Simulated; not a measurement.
**C₂H₅BSn (SMILES [BH2][SnH2][C]#C): density, localisation and related maps**

Input

```
crystal:
  periodic: [false, false, false]
  atoms:
    - {symbol: B, position_ang: [-1.138473, 1.396521, -0.993425]}
    - {symbol: Sn, position_ang: [0.085490, -0.470209, -0.784417]}
    - {symbol: C, position_ang: [0.771918, -0.707287, 1.174792]}
    - {symbol: C, position_ang: [1.152851, -0.815234, 2.315058]}
    - {symbol: H, position_ang: [-1.606263, 1.682784, -2.053607]}
    - {symbol: H, position_ang: [-1.332140, 2.112803, -0.060184]}
    - {symbol: H, position_ang: [1.472269, -0.452726, -1.781465]}
    - {symbol: H, position_ang: [-0.808960, -1.877527, -1.154656]}
    - {symbol: H, position_ang: [1.491910, -0.915426, 3.320805]}
basis:
  gaussian: {orbitals: def2-TZVPP}
hamiltonian: {xc: pbe0, dispersion: d4}
output: {orbitals: {seedname: orbitals}}
```

Launched as:

```sh
dft run in.yaml --threads 2 --pin off --events-out ev --progress --plain --max-ram 4352MiB
```

Geometry: PBE0-D4/def2-TZVP; core potentials replace the inner electrons of Sn.

Computed with RKS PBE0-D4/def2-TZVPP.

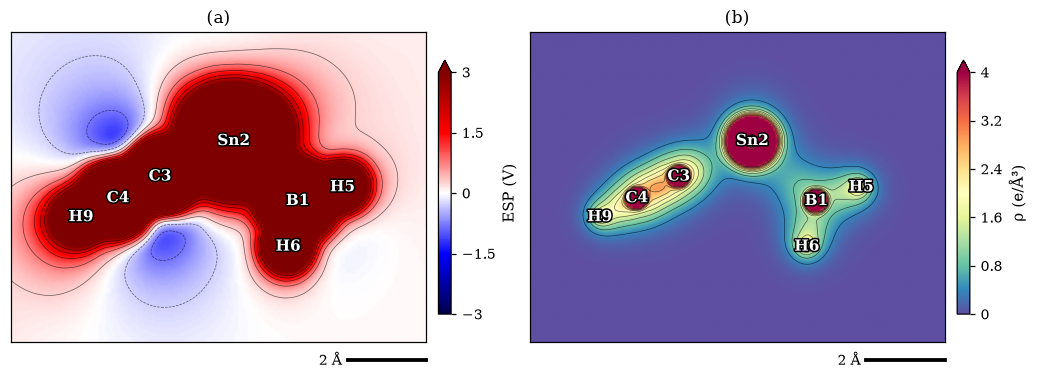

Figure 1. (a) molecular electrostatic potential; (b) electron density on the plane of atoms Sn2, B1 and H6.

What does the map show?

Answer. Atoms in the plane: B, Sn, C and H. C–C (1.21 Å): ρ is about 2.9 e/Å³ halfway. C–Sn (2.09 Å): ρ at the midpoint is about 0.74 e/Å³. Sn–B (2.24 Å): ρ is about 0.65 e/Å³ halfway. C–H (1.07 Å): the density is about 2.1 e/Å³ at the midpoint. B–H (1.19 Å): the density is about 1.3 e/Å³ at the midpoint. In this plane, outside the dense part of the molecule, the potential is most negative (−1.1 V) near C3.

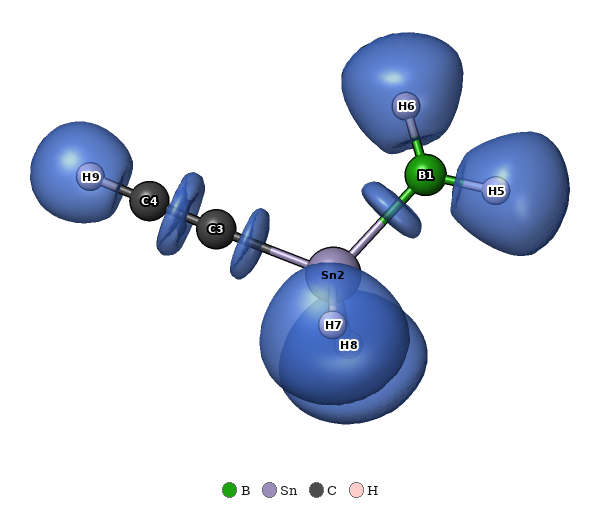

Figure 2. Isosurface of the electron localisation function at 0.85 (blue), seen across its widest extent. Core shells and regions of very low density are left out.

Describe the localisation domains.

Answer. The ELF exceeds this value in one region between bonded C–C atoms (shared pairs), five regions around hydrogen nuclei, one lobe of the valence shell of B pointing towards Sn (polar bonds) and one lobe of the valence shell of C pointing towards Sn (polar bonds). Along the contacts the grid gives the following. C–C (1.21 Å): the ELF peaks at about 0.85 between the atoms (a short, multiple covalent bond). C–Sn (2.09 Å): the ELF peaks at about 0.95 in the valence shell of C, 0.7 Å from its nucleus, and drops to about 0.15 between the two atoms.

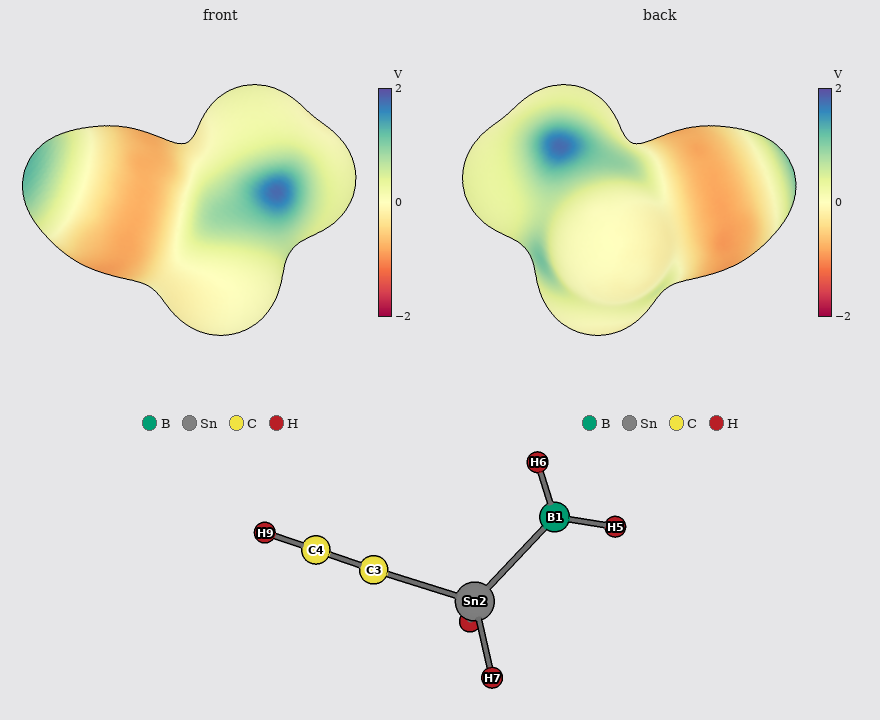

Figure 3. The molecular electrostatic potential painted on the density surface at 0.001 e/bohr³, seen from the front and from behind; red is negative and blue positive. The bare structure is drawn below in the same view.

Describe the electrostatic potential map.

Answer. The most negative region (about −0.9 V) lies over C3 and C4, the most positive (about +1.7 V) over B1.

The PBE0-D4/def2-TZVPP single point behind this (9 atoms in its input) needed 3 s of wall time on 2 threads of Arm Neoverse V2. The host was shared, and the program was a development build.
